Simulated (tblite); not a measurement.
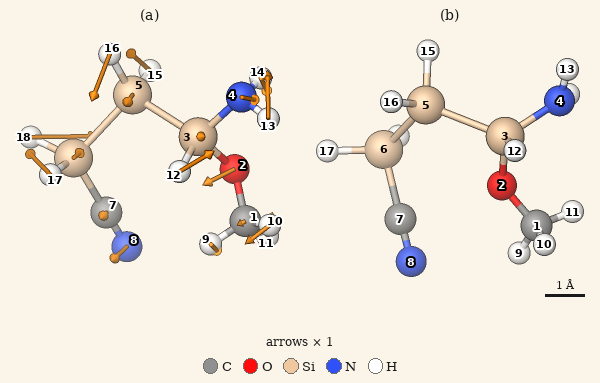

The structure of C₂H₁₀N₂OSi₃ before (left) and after (right) a relaxation, at one scale. The orange arrows give the displacements, at their true length.

The picture is a ball-and-stick view, seen at a tilt.

Computed with GFN2-xTB geometry optimisation, gas phase in tblite. 

What changed between the two?

Answer. The largest move after the best rigid fit is that of H18, 2.06 Å. Largest moves by element: H 2.06 Å, N 1.15 Å, O 1.04 Å, Si 0.86 Å, C 0.49 Å. Near-neighbour distances that change, for instance: O2–Si3 1.675 → 1.624 Å, Si5–Si6 2.288 → 2.325 Å, Si3–N4 1.696 → 1.732 Å, Si6–H17 1.497 → 1.472 Å. Among the angles between lasting bonds that change: O2–Si3–Si5 111.4° → 94.8°, Si3–Si5–Si6 103.9° → 115.3°, C1–O2–Si3 118.6° → 129.7°. Among other motions, groups turn about C1–O2 by about 120°, Si5–Si6 by about 85°, Si3–Si5 by about 80°. After 222 geometry steps the energy has fallen by 67.6 kJ/mol.

Cost: the GFN2-xTB geometry optimisation behind this (18 atoms in its input) took 7.6 s of wall time on one thread of Intel Xeon at 2.5 GHz, with a peak memory of 0.18 GiB. The host was shared, so the time is rough.
